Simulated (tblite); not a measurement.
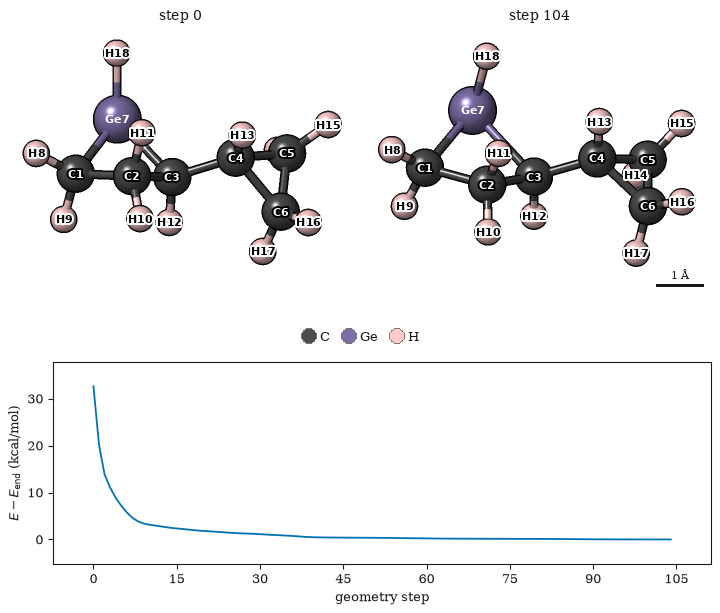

First and last geometry of a relaxation of C6H11Ge (multiplicity 2), with the history of the run. A ball-and-stick model, seen at a tilt.

Theory: GFN2-xTB geometry optimisation, gas phase (tblite). 

> What do the curves and the structures tell?

It converged. Over 104 geometry steps the energy falls by 32.6 kcal/mol. The atom that moves furthest after the best rigid fit is H17 (0.68 Å). By element the largest moves are H 0.68 Å, C 0.32 Å, Ge 0.21 Å. Among the contacts that change: C3–Ge7 1.919 → 2.087 Å, C1–Ge7 1.936 → 2.042 Å, Ge7–H18 1.527 → 1.599 Å, C4–H13 1.129 → 1.085 Å. Among the angles between lasting bonds that change: C3–Ge7–H18 118.2° → 99.2°, C1–C2–C3 90.0° → 105.8°, C1–Ge7–H18 110.5° → 98.5°. Among other motions, torsion angles change about C3–C4 by about 20°.

```csv
step,"E − E(0), kcal/mol"
0,0.00
1,-12.45
2,-18.76
3,-21.59
4,-23.74
5,-25.44
6,-26.86
7,-28.01
8,-28.76
9,-29.23
10,-29.49
15,-30.29
20,-30.84
25,-31.23
30,-31.51
35,-31.83
40,-32.18
45,-32.25
50,-32.28
55,-32.34
59,-32.40
64,-32.46
69,-32.49
74,-32.51
79,-32.52
84,-32.54
89,-32.60
94,-32.63
99,-32.64
104,-32.64
```

Time and hardware: the GFN2-xTB geometry optimisation behind this (18 atoms in its input) took 0.72 s (wall time) on one thread of Arm Neoverse V1, with a peak memory of 0.18 GiB. The host was shared with other jobs, which can slow a run.
